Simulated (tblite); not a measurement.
## Geometry relaxation, with input and output: C₆H₉OPSi (part 3 of 4)

C₆H₉OPSi; GFN2-xTB geometry optimisation, gas phase (tblite 0.8.0). It belongs to a series of runs on one base structure; here: H on C replaced by ethynyl.

Geometry of the input (Å):
```
C  2.2238  -0.4345  2.3747
C  1.8310  -0.3579  1.2098
C  1.4050  -0.2613  -0.1557
C  2.2091  -0.5492  -1.1792
Si -0.3338  0.3045  -0.4079
P  -0.8377  2.2949  0.3451
C  -1.5166  -1.0502  0.0643
C  -2.3229  -0.3061  -0.9471
O  -1.1622  -0.2759  -1.7516
H  2.5333  -0.4772  3.3885
H  1.8264  -0.4630  -2.1986
H  3.2307  -0.8930  -0.9783
H  -0.2817  2.3609  1.7197
H  -0.0728  3.2799  -0.4261
H  -1.7887  -0.9179  1.1296
H  -1.1836  -2.0682  -0.2139
H  -3.1652  -0.8784  -1.4054
H  -2.6027  0.6991  -0.5795
```

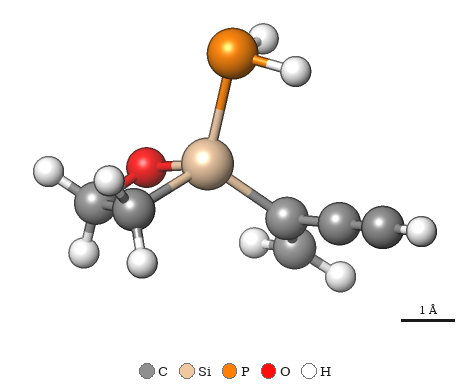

Fig. 1: The geometry at step 98 of the log (ball-and-stick view, seen at a tilt).

## Trajectory as extended XYZ, continued
```
18
Properties=species:S:1:pos:R:3:forces:R:3 step=77 energy=-697.97310
C     2.4418   -0.3781    2.2784    0.0060   0.0060  -0.0390
C     1.9758   -0.3204    1.1720   -0.0140   0.0030   0.0330
C     1.3421   -0.2284   -0.0852    0.0050   0.0040  -0.0110
C     1.9809   -0.5094   -1.2225    0.0030   0.0000  -0.0020
Si   -0.4473    0.4248   -0.0706   -0.0060   0.0090   0.0010
P    -0.6477    2.4814    0.8209   -0.0250  -0.0080   0.0130
C    -1.8562   -0.8268    0.2602    0.0030  -0.0200  -0.0120
C    -2.1678   -0.6028   -1.2171   -0.0160  -0.0150   0.0110
O    -1.1533    0.3336   -1.5764    0.0140   0.0040   0.0040
H     2.8873   -0.4407    3.2264   -0.0010   0.0010  -0.0100
H     1.4787   -0.4175   -2.1705    0.0000  -0.0090   0.0050
H     3.0100   -0.8337   -1.2399    0.0000  -0.0070   0.0170
H     0.3705    2.2862    1.7361    0.0060  -0.0110   0.0030
H     0.2086    3.0440   -0.1101    0.0120   0.0110  -0.0070
H    -2.6563   -0.5157    0.9234    0.0270  -0.0020  -0.0050
H    -1.5688   -1.8456    0.4968   -0.0160   0.0160  -0.0080
H    -2.0642   -1.4943   -1.8378    0.0180   0.0090   0.0200
H    -3.1429   -0.1503   -1.3957   -0.0170   0.0100  -0.0130
18
Properties=species:S:1:pos:R:3:forces:R:3 step=81 energy=-697.97381
C     2.4595   -0.3766    2.2720    0.0050  -0.0030   0.0060
C     1.9745   -0.3144    1.1746    0.0010   0.0020  -0.0090
C     1.3405   -0.2222   -0.0819   -0.0100  -0.0080   0.0040
C     1.9751   -0.5175   -1.2177   -0.0010  -0.0090   0.0050
Si   -0.4479    0.4299   -0.0701   -0.0070   0.0040   0.0030
P    -0.6618    2.4835    0.8220    0.0060   0.0150   0.0070
C    -1.8546   -0.8248    0.2570   -0.0020   0.0050  -0.0070
C    -2.1645   -0.6002   -1.2204    0.0040   0.0060  -0.0080
O    -1.1465    0.3344   -1.5783   -0.0160   0.0080  -0.0010
H     2.9077   -0.4473    3.2180    0.0060   0.0090  -0.0020
H     1.4697   -0.4283   -2.1641    0.0170  -0.0120  -0.0050
H     3.0002   -0.8538   -1.2308    0.0030   0.0030  -0.0030
H     0.3526    2.2906    1.7430   -0.0030  -0.0070  -0.0040
H     0.1992    3.0491   -0.1049   -0.0050   0.0040   0.0120
H    -2.6528   -0.5159    0.9228    0.0030   0.0040  -0.0100
H    -1.5659   -1.8428    0.4923   -0.0080  -0.0060  -0.0070
H    -2.0555   -1.4918   -1.8394   -0.0040   0.0010   0.0110
H    -3.1385   -0.1456   -1.4059    0.0110  -0.0150   0.0090
18
Properties=species:S:1:pos:R:3:forces:R:3 step=84 energy=-697.97418
C     2.4672   -0.3759    2.2689   -0.0030   0.0000   0.0030
C     1.9737   -0.3109    1.1754    0.0010  -0.0060  -0.0110
C     1.3366   -0.2215   -0.0802    0.0010   0.0000   0.0030
C     1.9713   -0.5219   -1.2149    0.0000  -0.0040  -0.0020
Si   -0.4516    0.4339   -0.0679    0.0130   0.0080  -0.0200
P    -0.6646    2.4876    0.8278    0.0140  -0.0110  -0.0100
C    -1.8565   -0.8230    0.2544   -0.0010   0.0020   0.0050
C    -2.1627   -0.6009   -1.2239    0.0110   0.0170   0.0200
O    -1.1478    0.3389   -1.5778   -0.0210   0.0040  -0.0030
H     2.9187   -0.4467    3.2133    0.0060   0.0110  -0.0040
H     1.4696   -0.4352   -2.1632   -0.0050  -0.0080  -0.0030
H     2.9961   -0.8595   -1.2286    0.0040   0.0020   0.0160
H     0.3515    2.2872    1.7446    0.0000  -0.0010   0.0100
H     0.1975    3.0531   -0.0984   -0.0100   0.0040   0.0110
H    -2.6542   -0.5114    0.9190   -0.0160  -0.0020  -0.0090
H    -1.5693   -1.8410    0.4910   -0.0040  -0.0070   0.0020
H    -2.0461   -1.4946   -1.8381   -0.0040   0.0070  -0.0090
H    -3.1385   -0.1520   -1.4131    0.0130  -0.0160   0.0010
18
Properties=species:S:1:pos:R:3:forces:R:3 step=88 energy=-697.97467
C     2.4780   -0.3743    2.2627   -0.0080   0.0060   0.0020
C     1.9737   -0.3079    1.1742   -0.0010  -0.0020  -0.0010
C     1.3322   -0.2205   -0.0794    0.0050  -0.0030  -0.0090
C     1.9669   -0.5295   -1.2120    0.0050   0.0000  -0.0030
Si   -0.4542    0.4407   -0.0690   -0.0050  -0.0250   0.0040
P    -0.6660    2.4898    0.8356   -0.0050  -0.0140   0.0080
C    -1.8586   -0.8192    0.2532    0.0000  -0.0060   0.0010
C    -2.1588   -0.6014   -1.2265   -0.0210  -0.0170  -0.0230
O    -1.1538    0.3489   -1.5773    0.0020   0.0000  -0.0040
H     2.9358   -0.4433    3.2043    0.0030   0.0090  -0.0070
H     1.4687   -0.4484   -2.1628   -0.0070  -0.0040   0.0050
H     2.9916   -0.8678   -1.2194    0.0020  -0.0040   0.0060
H     0.3492    2.2854    1.7528    0.0000  -0.0010   0.0010
H     0.1941    3.0604   -0.0875    0.0080   0.0120   0.0000
H    -2.6607   -0.5060    0.9130    0.0050  -0.0040  -0.0210
H    -1.5757   -1.8385    0.4913    0.0070   0.0140   0.0140
H    -2.0329   -1.4957   -1.8400    0.0220   0.0260   0.0140
H    -3.1383   -0.1663   -1.4248   -0.0120   0.0130   0.0140
18
Properties=species:S:1:pos:R:3:forces:R:3 step=91 energy=-697.97506
C     2.4864   -0.3720    2.2581   -0.0010   0.0100   0.0040
C     1.9740   -0.3049    1.1735   -0.0060   0.0030  -0.0120
C     1.3287   -0.2196   -0.0788   -0.0090  -0.0100   0.0010
C     1.9619   -0.5363   -1.2100    0.0050   0.0020   0.0040
Si   -0.4573    0.4437   -0.0686   -0.0050  -0.0100   0.0100
P    -0.6675    2.4893    0.8442    0.0090  -0.0030   0.0020
C    -1.8619   -0.8167    0.2505   -0.0030   0.0020  -0.0080
C    -2.1566   -0.6027   -1.2308    0.0050   0.0030  -0.0100
O    -1.1591    0.3580   -1.5763    0.0040   0.0020   0.0030
H     2.9541   -0.4387    3.1950   -0.0040   0.0060  -0.0050
H     1.4639   -0.4598   -2.1613    0.0010  -0.0030   0.0080
H     2.9861   -0.8761   -1.2122    0.0030  -0.0070  -0.0120
H     0.3493    2.2828    1.7595   -0.0050  -0.0050  -0.0010
H     0.1922    3.0663   -0.0763   -0.0030   0.0020   0.0050
H    -2.6691   -0.4993    0.9011    0.0040   0.0000   0.0080
H    -1.5810   -1.8343    0.4965    0.0040   0.0040   0.0060
H    -2.0128   -1.4950   -1.8416   -0.0020   0.0020  -0.0060
H    -3.1400   -0.1782   -1.4341    0.0040   0.0010   0.0030
18
Properties=species:S:1:pos:R:3:forces:R:3 step=95 energy=-697.97518
C     2.4873   -0.3693    2.2568   -0.0010   0.0070  -0.0020
C     1.9735   -0.3044    1.1727    0.0000  -0.0020   0.0090
C     1.3268   -0.2218   -0.0785    0.0070  -0.0010  -0.0030
C     1.9615   -0.5380   -1.2091   -0.0050  -0.0090  -0.0050
Si   -0.4583    0.4432   -0.0673    0.0030   0.0070  -0.0040
P    -0.6668    2.4885    0.8461   -0.0080  -0.0010   0.0050
C    -1.8634   -0.8160    0.2493    0.0020  -0.0020   0.0040
C    -2.1554   -0.6026   -1.2327    0.0010   0.0000   0.0080
O    -1.1593    0.3602   -1.5757    0.0030  -0.0010   0.0000
H     2.9575   -0.4359    3.1923   -0.0030   0.0090   0.0030
H     1.4623   -0.4631   -2.1596   -0.0020  -0.0010  -0.0070
H     2.9854   -0.8788   -1.2130   -0.0030   0.0000  -0.0010
H     0.3491    2.2807    1.7612    0.0040  -0.0050   0.0050
H     0.1916    3.0695   -0.0726    0.0020  -0.0040   0.0010
H    -2.6706   -0.4984    0.8999   -0.0010   0.0020  -0.0010
H    -1.5817   -1.8325    0.4984    0.0010  -0.0060  -0.0020
H    -2.0088   -1.4945   -1.8432   -0.0010   0.0010  -0.0070
H    -3.1396   -0.1805   -1.4366    0.0010   0.0050  -0.0040
18
Properties=species:S:1:pos:R:3:forces:R:3 step=98 energy=-697.97527
C     2.4910   -0.3654    2.2549    0.0040   0.0030   0.0120
C     1.9725   -0.3029    1.1732    0.0010  -0.0040  -0.0130
C     1.3249   -0.2230   -0.0777    0.0000   0.0080  -0.0020
C     1.9578   -0.5421   -1.2085   -0.0040  -0.0040  -0.0020
Si   -0.4591    0.4451   -0.0667    0.0030  -0.0060   0.0050
P    -0.6677    2.4879    0.8509    0.0010   0.0050   0.0070
C    -1.8643   -0.8151    0.2484    0.0080   0.0060   0.0070
C    -2.1523   -0.6032   -1.2344   -0.0040  -0.0020  -0.0140
O    -1.1587    0.3630   -1.5753    0.0050   0.0000   0.0000
H     2.9642   -0.4318    3.1888   -0.0020   0.0110   0.0080
H     1.4575   -0.4674   -2.1585   -0.0010  -0.0040  -0.0060
H     2.9814   -0.8835   -1.2130   -0.0010  -0.0030  -0.0030
H     0.3489    2.2783    1.7653   -0.0020  -0.0040  -0.0010
H     0.1902    3.0707   -0.0675   -0.0010  -0.0040   0.0050
H    -2.6730   -0.4954    0.8962    0.0010  -0.0010  -0.0040
H    -1.5836   -1.8311    0.5008    0.0000  -0.0060  -0.0070
H    -2.0017   -1.4937   -1.8462    0.0030  -0.0020   0.0070
H    -3.1367   -0.1842   -1.4422   -0.0100   0.0090   0.0010
18
Properties=species:S:1:pos:R:3:forces:R:3 step=102 energy=-697.97558
C     2.4916   -0.3507    2.2529   -0.0020  -0.0090   0.0030
C     1.9723   -0.3031    1.1706    0.0220   0.0080  -0.0090
C     1.3261   -0.2277   -0.0814    0.0010   0.0030   0.0040
C     1.9575   -0.5557   -1.2107    0.0020   0.0210   0.0000
Si   -0.4564    0.4447   -0.0663    0.0010  -0.0010  -0.0060
P    -0.6733    2.4842    0.8576    0.0060  -0.0160   0.0010
C    -1.8608   -0.8160    0.2469   -0.0080   0.0000  -0.0170
C    -2.1518   -0.5978   -1.2352    0.0030   0.0050   0.0040
O    -1.1567    0.3674   -1.5745    0.0000   0.0040  -0.0050
H     2.9641   -0.4125    3.1875   -0.0050   0.0140   0.0040
H     1.4595   -0.4820   -2.1622   -0.0070  -0.0080   0.0050
H     2.9818   -0.8960   -1.2141   -0.0110  -0.0120   0.0030
H     0.3412    2.2689    1.7726    0.0050   0.0080   0.0060
H     0.1853    3.0726   -0.0566    0.0030  -0.0030   0.0070
H    -2.6695   -0.4969    0.8949    0.0020  -0.0050   0.0080
H    -1.5806   -1.8334    0.4961   -0.0070   0.0070  -0.0130
H    -2.0032   -1.4852   -1.8513   -0.0060  -0.0140   0.0030
H    -3.1358   -0.1747   -1.4385    0.0010  -0.0030   0.0010
18
Properties=species:S:1:pos:R:3:forces:R:3 step=105 energy=-697.97606
C     2.4880   -0.3333    2.2516   -0.0200  -0.0070  -0.0500
C     1.9762   -0.3016    1.1644    0.0340   0.0270   0.0680
C     1.3281   -0.2327   -0.0870    0.0320  -0.0040  -0.0020
C     1.9599   -0.5679   -1.2141   -0.0010  -0.0030   0.0010
Si   -0.4518    0.4429   -0.0704   -0.0070   0.0080  -0.0030
P    -0.6766    2.4750    0.8670   -0.0080  -0.0110   0.0030
C    -1.8563   -0.8167    0.2427   -0.0220  -0.0040   0.0000
C    -2.1534   -0.5904   -1.2370   -0.0150  -0.0080   0.0060
O    -1.1546    0.3708   -1.5776   -0.0080  -0.0110  -0.0030
H     2.9590   -0.3817    3.1881   -0.0100   0.0070  -0.0100
H     1.4636   -0.5028   -2.1671   -0.0090   0.0040   0.0090
H     2.9826   -0.9131   -1.2122   -0.0110  -0.0060  -0.0030
H     0.3351    2.2572    1.7839    0.0140   0.0070   0.0070
H     0.1801    3.0774   -0.0391    0.0110  -0.0060   0.0040
H    -2.6615   -0.5028    0.8983    0.0090   0.0020  -0.0090
H    -1.5762   -1.8356    0.4849    0.0000   0.0010  -0.0180
H    -2.0145   -1.4781   -1.8562   -0.0050   0.0160   0.0050
H    -3.1365   -0.1602   -1.4318    0.0150  -0.0110  -0.0050
18
Properties=species:S:1:pos:R:3:forces:R:3 step=109 energy=-697.97690
C     2.5038   -0.3031    2.2444    0.0280   0.0030   0.0460
C     1.9848   -0.2896    1.1615   -0.0210   0.0270  -0.0570
C     1.3256   -0.2374   -0.0852    0.0030   0.0140   0.0030
C     1.9399   -0.5946   -1.2148    0.0060  -0.0270   0.0040
Si   -0.4515    0.4470   -0.0664    0.0030  -0.0090   0.0060
P    -0.6830    2.4632    0.9001    0.0140   0.0060   0.0010
C    -1.8586   -0.8127    0.2327    0.0040  -0.0050  -0.0100
C    -2.1408   -0.5859   -1.2495   -0.0050   0.0060   0.0010
O    -1.1461    0.3841   -1.5777   -0.0040  -0.0070   0.0090
H     2.9830   -0.3289    3.1774   -0.0050  -0.0040   0.0010
H     1.4339   -0.5392   -2.1634   -0.0110   0.0080   0.0180
H     2.9568   -0.9546   -1.2186    0.0200  -0.0020  -0.0090
H     0.3317    2.2363    1.8122    0.0010   0.0050   0.0010
H     0.1717    3.0803    0.0017    0.0050  -0.0010   0.0060
H    -2.6666   -0.4922    0.8808   -0.0100  -0.0110  -0.0060
H    -1.5839   -1.8323    0.4776   -0.0070   0.0000  -0.0090
H    -1.9858   -1.4711   -1.8682   -0.0130   0.0090   0.0040
H    -3.1239   -0.1629   -1.4561   -0.0080  -0.0110  -0.0080
18
Properties=species:S:1:pos:R:3:forces:R:3 step=112 energy=-697.97756
C     2.5152   -0.2681    2.2367    0.0150   0.0180   0.0200
C     1.9953   -0.2723    1.1539   -0.0080   0.0130  -0.0190
C     1.3284   -0.2416   -0.0887   -0.0130   0.0070   0.0110
C     1.9286   -0.6292   -1.2157    0.0040   0.0110  -0.0050
Si   -0.4482    0.4473   -0.0630    0.0010   0.0000  -0.0090
P    -0.6875    2.4495    0.9313    0.0090  -0.0020  -0.0050
C    -1.8598   -0.8108    0.2225    0.0100  -0.0190  -0.0110
C    -2.1350   -0.5772   -1.2598    0.0100   0.0080   0.0160
O    -1.1410    0.3971   -1.5761   -0.0010   0.0140  -0.0010
H     2.9957   -0.2703    3.1691    0.0050  -0.0130   0.0100
H     1.4131   -0.5786   -2.1592   -0.0060  -0.0170   0.0010
H     2.9429   -0.9971   -1.2253    0.0040   0.0020  -0.0010
H     0.3268    2.2135    1.8409    0.0060   0.0030   0.0050
H     0.1649    3.0847    0.0444    0.0100   0.0020  -0.0020
H    -2.6694   -0.4893    0.8679   -0.0120  -0.0190   0.0010
H    -1.5885   -1.8325    0.4624   -0.0170   0.0010   0.0030
H    -1.9712   -1.4585   -1.8802   -0.0090  -0.0170  -0.0140
H    -3.1190   -0.1603   -1.4728   -0.0090   0.0100  -0.0010
18
Properties=species:S:1:pos:R:3:forces:R:3 step=116 energy=-697.97805
C     2.5119   -0.2516    2.2360   -0.0080   0.0120  -0.0160
C     1.9975   -0.2607    1.1500    0.0090   0.0010   0.0330
C     1.3323   -0.2406   -0.0936    0.0120   0.0040  -0.0060
C     1.9345   -0.6361   -1.2172   -0.0100   0.0090   0.0100
Si   -0.4454    0.4446   -0.0691   -0.0080  -0.0030   0.0110
P    -0.6833    2.4417    0.9378    0.0040   0.0040  -0.0010
C    -1.8567   -0.8147    0.2185   -0.0160   0.0090   0.0120
C    -2.1407   -0.5731   -1.2603   -0.0130  -0.0100  -0.0250
O    -1.1435    0.3973   -1.5799   -0.0060  -0.0090   0.0040
H     2.9850   -0.2530    3.1725    0.0060  -0.0050  -0.0040
H     1.4176   -0.5935   -2.1605    0.0040  -0.0200  -0.0010
H     2.9491   -1.0049   -1.2235   -0.0150   0.0160  -0.0010
H     0.3308    2.2058    1.8482   -0.0010  -0.0090  -0.0060
H     0.1683    3.0858    0.0566    0.0100  -0.0030  -0.0070
H    -2.6646   -0.5000    0.8703    0.0030   0.0020  -0.0050
H    -1.5871   -1.8372    0.4535    0.0090  -0.0240  -0.0100
H    -1.9903   -1.4548   -1.8859    0.0060   0.0240   0.0020
H    -3.1243   -0.1488   -1.4649    0.0140   0.0020   0.0100
18
Properties=species:S:1:pos:R:3:forces:R:3 step=119 energy=-697.97850
C     2.5189   -0.2273    2.2342   -0.0020  -0.0070   0.0070
C     2.0023   -0.2470    1.1496    0.0040  -0.0060  -0.0190
C     1.3338   -0.2389   -0.0930   -0.0020  -0.0010  -0.0080
C     1.9274   -0.6468   -1.2170   -0.0150  -0.0030   0.0180
Si   -0.4463    0.4428   -0.0650   -0.0010   0.0010   0.0080
P    -0.6797    2.4361    0.9515    0.0060   0.0010  -0.0040
C    -1.8594   -0.8179    0.2134   -0.0060   0.0010  -0.0070
C    -2.1383   -0.5702   -1.2657    0.0050   0.0080  -0.0010
O    -1.1434    0.4051   -1.5766    0.0090  -0.0050   0.0070
H     2.9911   -0.2309    3.1712    0.0070   0.0100  -0.0090
H     1.4040   -0.6172   -2.1574   -0.0090  -0.0060   0.0090
H     2.9406   -1.0186   -1.2310    0.0000   0.0220   0.0210
H     0.3341    2.1930    1.8606   -0.0030  -0.0060  -0.0110
H     0.1727    3.0832    0.0726    0.0060  -0.0100   0.0000
H    -2.6697   -0.5015    0.8607    0.0000  -0.0010   0.0120
H    -1.5947   -1.8430    0.4463    0.0070   0.0030  -0.0110
H    -1.9807   -1.4478   -1.8937   -0.0020   0.0040  -0.0150
H    -3.1213   -0.1466   -1.4724   -0.0030  -0.0060   0.0060
```

Time and hardware: the GFN2-xTB geometry optimisation behind this (18 atoms in its input) took 2.5 s of wall time on one thread of Intel Xeon Platinum 8259CL, with a peak memory of 0.18 GiB. The host was shared with other jobs, which can slow a run.
